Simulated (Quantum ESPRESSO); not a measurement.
# Carriers in AlGaN2 ([0001] superlattice of 3 + 3 bilayers, cell built by hand), part 6 of 7

How do electrons and holes move in AlGaN2 ([0001] superlattice of 3 + 3 bilayers, cell built by hand)? Find the band edges, their curvature and the transport coefficients against doping.

Quantum ESPRESSO 7.5; DFT PBEsol, scalar-relativistic, plane waves, GBRV ultrasoft pseudopotentials.

So far, gap on the ground-state mesh (eV): step 2 (a first look on a coarse mesh) 2.63; step 3 (relaxation) 2.57. The relaxed cell has a = 3.148, c = 15.273 Å (conventional setting).

The structure was built from a prototype and need not be the compound's stable phase.

## (7) Curvature at the band edges

Central differences along 13 directions give the curvature at each extremum. Two step lengths are used, which the caption names.

Input file bands.in:

```
&control
  verbosity = 'high'
   calculation = 'bands'
   prefix = 'x'
   outdir = './tmp'
   pseudo_dir = './pseudo'
/
&system
  nbnd = 66
   ibrav = 0
   nat = 12
   ntyp = 3
   ecutwfc = 45.0
   ecutrho = 270.0
   occupations = 'fixed'
/
&electrons
  diago_full_acc = .true.
  diago_thr_init = 1.0d-9
   conv_thr = 1.0d-12
   mixing_beta = 0.7
   electron_maxstep = 100
/
ATOMIC_SPECIES
 Ga     69.7230  Ga.upf
 Al     26.9815  Al.upf
 N      14.0070  N.upf
CELL_PARAMETERS angstrom
     3.147658776    0.000000000    0.000000000
    -1.573829388    2.725952463    0.000000000
     0.000000000    0.000000000   15.273368011
ATOMIC_POSITIONS crystal
 Ga     0.333333333   0.666666667  -0.004385353
 Ga     0.666666667   0.333333333   0.166131537
 Ga     0.333333333   0.666666667   0.336929930
 Al     0.666666667   0.333333333   0.503253490
 Al     0.333333333   0.666666667   0.665886182
 Al     0.666666667   0.333333333   0.828293115
 N      0.333333333   0.666666667   0.123793206
 N      0.666666667   0.333333333   0.294358840
 N      0.333333333   0.666666667   0.465510708
 N      0.666666667   0.333333333   0.627535432
 N      0.333333333   0.666666667   0.790095267
 N      0.666666667   0.333333333   0.952597647
K_POINTS crystal
 106
   0.000000000  0.000000000  0.000000000 1
   0.004007724 -0.002003862  0.000000000 1
   0.000000000  0.003470790  0.000000000 1
   0.000000000  0.000000000  0.019446656 1
   0.002833889  0.001037275  0.000000000 1
   0.002833889 -0.003871164  0.000000000 1
   0.002833889 -0.001416944  0.013750862 1
   0.002833889 -0.001416944 -0.013750862 1
      [... 98 more points cut here ...]
```

Command:

```sh
OMP_NUM_THREADS=1 mpirun -n 4 pw.x -nk 4 -in bands.in > bands.out
```

The log of the run:

```text
[banners, grids, parts of the stress and lines that vanish by symmetry left out]
[banner, memory and clock lines left out]
Program PWSCF v.7.5

     Atomic positions and unit cell read from directory:
     ./tmp/x.save/

     Message from routine setup:
     using ibrav=0 with symmetry is DISCOURAGED, use correct ibrav instead

     G-vector sticks info

     bravais-lattice index     =            0
     lattice parameter (alat)  =       5.9482  a.u.
     unit-cell volume          =     884.3768 (a.u.)^3
     number of atoms/cell      =           12
     number of atomic types    =            3
     number of electrons       =        96.00
     number of Kohn-Sham states=           66
     kinetic-energy cutoff     =      45.0000  Ry
     charge density cutoff     =     270.0000  Ry
     Exchange-correlation= SLA  PW   PSX  PSC
                           (   1   4  10   8   0   0   0)

     celldm(1)=   5.948213  celldm(2)=   0.000000  celldm(3)=   0.000000
     celldm(4)=   0.000000  celldm(5)=   0.000000  celldm(6)=   0.000000

     crystal axes: (cart. coord. in units of alat)
               a(1) = (   1.000000   0.000000   0.000000 )
               a(2) = (  -0.500000   0.866025   0.000000 )
               a(3) = (   0.000000   0.000000   4.852295 )

     reciprocal axes: (cart. coord. in units 2 pi/alat)
               b(1) = (  1.000000  0.577350 -0.000000 )
               b(2) = (  0.000000  1.154701  0.000000 )
               b(3) = (  0.000000 -0.000000  0.206088 )

     PseudoPot. # 1 for Ga read from file:
     ./pseudo/Ga.upf
     Pseudo is Ultrasoft + core correction, Zval = 19.0
     Using radial grid of  871 points,  6 beta functions with:
                l(1) =   0
                l(2) =   0
                l(3) =   1
                l(4) =   1
                l(5) =   2
                l(6) =   2
     Q(r) pseudized with  8 coefficients,  rinner =    1.250   1.250   1.250
                                                       1.250   1.250

     PseudoPot. # 2 for Al read from file:
     ./pseudo/Al.upf
     Pseudo is Ultrasoft + core correction, Zval =  3.0
     Using radial grid of  893 points,  3 beta functions with:
                l(1) =   0
                l(2) =   1
                l(3) =   2
     Q(r) pseudized with  8 coefficients,  rinner =    0.900   0.900   0.900
                                                       0.900   0.900

     PseudoPot. # 3 for N  read from file:
     ./pseudo/N.upf
     Pseudo is Ultrasoft + core correction, Zval =  5.0
     Using radial grid of  729 points,  4 beta functions with:
                l(1) =   0
                l(2) =   0
                l(3) =   1
                l(4) =   1
     Q(r) pseudized with  8 coefficients,  rinner =    0.900   0.900   0.900

     atomic species   valence    mass     pseudopotential
     Ga               19.00    69.72300     Ga( 1.00)
     Al                3.00    26.98150     Al( 1.00)
     N                 5.00    14.00700     N ( 1.00)

      6 Sym. Ops. (no inversion) found

   Cartesian axes

     site n.     atom                  positions (alat units)
         1        Ga     tau(   1) = (  -0.0000000   0.5773503  -0.0212790  )
         2        Ga     tau(   2) = (   0.5000000   0.2886751   0.8061192  )
         3        Ga     tau(   3) = (  -0.0000000   0.5773503   1.6348833  )
         4        Al     tau(   4) = (   0.5000000   0.2886751   2.4419342  )
         5        Al     tau(   5) = (  -0.0000000   0.5773503   3.2310760  )
         6        Al     tau(   6) = (   0.5000000   0.2886751   4.0191223  )
         7        N      tau(   7) = (  -0.0000000   0.5773503   0.6006811  )
         8        N      tau(   8) = (   0.5000000   0.2886751   1.4283158  )
         9        N      tau(   9) = (  -0.0000000   0.5773503   2.2587951  )
        10        N      tau(  10) = (   0.5000000   0.2886751   3.0449869  )
        11        N      tau(  11) = (  -0.0000000   0.5773503   3.8337751  )
        12        N      tau(  12) = (   0.5000000   0.2886751   4.6222845  )

   Crystallographic axes

     site n.     atom                  positions (cryst. coord.)
         1        Ga     tau(   1) = (  0.3333333  0.6666667 -0.0043854  )
         2        Ga     tau(   2) = (  0.6666667  0.3333333  0.1661315  )
         3        Ga     tau(   3) = (  0.3333333  0.6666667  0.3369299  )
         4        Al     tau(   4) = (  0.6666667  0.3333333  0.5032535  )
         5        Al     tau(   5) = (  0.3333333  0.6666667  0.6658862  )
         6        Al     tau(   6) = (  0.6666667  0.3333333  0.8282931  )
         7        N      tau(   7) = (  0.3333333  0.6666667  0.1237932  )
         8        N      tau(   8) = (  0.6666667  0.3333333  0.2943588  )
         9        N      tau(   9) = (  0.3333333  0.6666667  0.4655107  )
        10        N      tau(  10) = (  0.6666667  0.3333333  0.6275354  )
        11        N      tau(  11) = (  0.3333333  0.6666667  0.7900953  )
        12        N      tau(  12) = (  0.6666667  0.3333333  0.9525976  )

     number of k points=   106
                       cart. coord. in units 2pi/alat
        k(    1) = (   0.0000000   0.0000000   0.0000000), wk =   0.0188679
        k(    2) = (   0.0040077   0.0000000   0.0000000), wk =   0.0188679
        k(    3) = (   0.0000000   0.0040077   0.0000000), wk =   0.0188679
        [... further k-points left out ...]
        [...]

                       cryst. coord.
        k(    1) = (   0.0000000   0.0000000   0.0000000), wk =   0.0188679
        k(    2) = (   0.0040077  -0.0020039   0.0000000), wk =   0.0188679
        k(    3) = (   0.0000000   0.0034708   0.0000000), wk =   0.0188679
        [... further k-points left out ...]
        [...]

     Dense  grid:    66247 G-vectors     FFT dimensions: (  32,  32, 160)

     Smooth grid:    36063 G-vectors     FFT dimensions: (  25,  25, 125)

     Dynamical RAM for                 wfc:       4.54 MB

     Dynamical RAM for     wfc (w. buffer):       4.54 MB

     Dynamical RAM for           str. fact:       3.03 MB

     Dynamical RAM for           local pot:       0.00 MB

     Dynamical RAM for          nlocal pot:       8.87 MB

     Dynamical RAM for                qrad:       3.96 MB

     Dynamical RAM for          rho,v,vnew:       6.78 MB

     Dynamical RAM for           G-vectors:       4.07 MB

     Dynamical RAM for          h,s,v(r/c):       0.80 MB

     Dynamical RAM for          <psi|beta>:       0.13 MB

     Dynamical RAM for                 psi:       9.08 MB

     Dynamical RAM for                hpsi:       9.08 MB

     Dynamical RAM for                spsi:       9.08 MB

     Dynamical RAM for      wfcinit/wfcrot:       9.18 MB

     Dynamical RAM for           addusdens:      49.28 MB

     The potential is recalculated from file :
     ./tmp/x.save/charge-density

     Starting wfcs are   72 randomized atomic wfcs

     Band Structure Calculation
     Davidson diagonalization with overlap

     Computing kpt #:     1  of    27 on this pool

     Computing kpt #:     2  of    27 on this pool

     Computing kpt #:     3  of    27 on this pool

     Computing kpt #:     4  of    27 on this pool

     Computing kpt #:     5  of    27 on this pool

     Computing kpt #:     6  of    27 on this pool

     Computing kpt #:     7  of    27 on this pool

     Computing kpt #:     8  of    27 on this pool

     Computing kpt #:     9  of    27 on this pool

     Computing kpt #:    10  of    27 on this pool

     Computing kpt #:    11  of    27 on this pool

     Computing kpt #:    12  of    27 on this pool

     Computing kpt #:    13  of    27 on this pool

     Computing kpt #:    14  of    27 on this pool
     c_bands:  1 eigenvalues not converged

[...]
Computing kpt #:    21  of    27 on this pool

     Computing kpt #:    22  of    27 on this pool

     Computing kpt #:    23  of    27 on this pool

     Computing kpt #:    24  of    27 on this pool
     c_bands:  1 eigenvalues not converged

     Computing kpt #:    25  of    27 on this pool

     Computing kpt #:    26  of    27 on this pool

     Computing kpt #:    27  of    27 on this pool

     ethr =  1.00E-09,  avg # of iterations = 38.0

     End of band structure calculation

          k = 0.0000 0.0000 0.0000 (  4537 PWs)   bands (ev):

   -83.3167 -83.3111 -83.3111 -83.1932 -83.1867 -83.1867 -83.0835 -83.0804
   -83.0804  -6.7442  -6.3306  -6.2342  -5.8590  -5.4518  -4.6910  -4.2025
    -4.2025  -4.0785  -4.0785  -4.0081  -3.9551  -3.9551  -3.9109  -3.9109
    -3.7738  -3.7738  -3.6599  -3.6599  -3.6056  -2.8813   2.2826   3.9058
     4.0114   6.8649   6.8995   7.7811   7.7811   8.0511   8.0511   8.3097
     8.3097   8.5463   8.5463   8.8881   8.8881   8.9968   9.2349   9.2349
    11.8015  13.3192  13.5718  13.9714  14.6726  14.9808  17.9931  18.0039
    18.6688  18.9947  19.0881  19.3935  19.3935  19.4301  19.4301  19.5230
    19.5230  20.3036

          k = 0.0040 0.0000 0.0000 (  4537 PWs)   bands (ev):

   -83.3167 -83.3111 -83.3111 -83.1932 -83.1867 -83.1867 -83.0835 -83.0804
   -83.0804  -6.7440  -6.3305  -6.2340  -5.8589  -5.4517  -4.6910  -4.2025
    -4.2025  -4.0785  -4.0785  -4.0081  -3.9550  -3.9550  -3.9109  -3.9109
    -3.7739  -3.7738  -3.6599  -3.6599  -3.6055  -2.8812   2.2828   3.9059
     4.0115   6.8647   6.8993   7.7804   7.7809   8.0505   8.0509   8.3091
     8.3096   8.5454   8.5461   8.8874   8.8879   8.9967   9.2339   9.2347
[...]
19.5234  20.3037

     [... levels at further k-points left out ...]

     [... levels at further points cut ...]
          k = 0.0087-0.0087-0.0087 (  4519 PWs)   bands (ev):

[...]
-83.0803  -6.7427  -6.3338  -6.2280  -5.8594  -5.4509  -4.6903  -4.2023
    -4.2023  -4.0784  -4.0783  -4.0084  -3.9548  -3.9548  -3.9109  -3.9109
    -3.7742  -3.7738  -3.6602  -3.6599  -3.6033  -2.8811   2.2869   3.8426
     4.0791   6.7564   7.0033   7.7744   7.7793   8.0457   8.0495   8.3043
     8.3090   8.5379   8.5441   8.8815   8.8865   8.9902   9.2258   9.2336
    11.8152  13.3095  13.5898  13.9798  14.6780  14.9865  17.9794  18.0092
    18.6557  18.9754  19.0887  19.3875  19.3940  19.4316  19.4366  19.5268
    19.5285  20.2721

     XML data file, pseudopotentials, collected wavefunctions
```

The job ended after 3.5 min (4 MPI ranks of Arm Neoverse N1, shared host; peak memory 0.11 GiB).

This step gave:

| Quantity | Value |
| --- | --- |
| gap | 2.567 eV |
| least direct gap at the extrema | 2.567 eV |

Principal masses from central differences at 0.008 and 0.03 1/Å; none where several bands meet, where no mass tensor could be fitted or where the gap at the point is too small for a parabola; 0.04 and 0.08 1/Å away from Γ, extrapolated to zero step, since the plane-wave count jumps with k. Band extrema:

```
      band  point  k1  k2  k3  valleys in the zone  degeneracy  E - E_VBM (eV)  direct gap there (eV)  m1 (m_e)  m2 (m_e)  m3 (m_e)  DOS mass of one valley (m_e)  conductivity mass (m_e)  non-parabolicity (1/eV)
conduction      Γ   0   0   0                    1           1           2.567                  2.567     0.241     0.241     0.267                          0.25                    0.249                        -
   valence      Γ   0   0   0                    1           2               0                  2.567         -         -         -                             -                        -                        -
```

Cartesian directions of the cell. Directional masses, by row:

```
      band  point  branch from the edge  offset from the edge (eV)  m along 100 (m_e)  m along 010 (m_e)  m along 001 (m_e)  m along 110 (m_e)  m along 101 (m_e)  m along 011 (m_e)  m along 111 (m_e)
conduction      Γ                     1                          0              0.242              0.242              0.267              0.242              0.253              0.253              0.249
   valence      Γ                     1                          0               1.79               1.79               53.3               1.79               3.46               3.48               2.64
   valence      Γ                     2                          0              0.249              0.249               53.3              0.249              0.496              0.496              0.373
```

The band alignment (eV, zero at the valence-band maximum):

```
              energy (eV)
conduction Γ         2.57
   valence Γ         0.00
   valence Γ         0.00
```

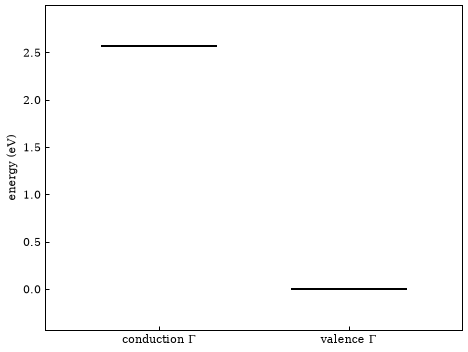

Band alignment.

The refined gap is 2.567 eV, within a few meV of the value on the ground-state mesh.

(Part 6 of 7 ends here.)

[Launcher and loader lines and one remark on files are left out of these logs.]

[Logs are printed without paths, hosts, clocks, repeated set-up lines and the standing remarks that a program may print on its own settings, such as how far it seeks lower states.]

[Hosts, paths, dates, database ids (printed as entryN), source tags and the programs' standing remarks are cut or masked in the printed files.]
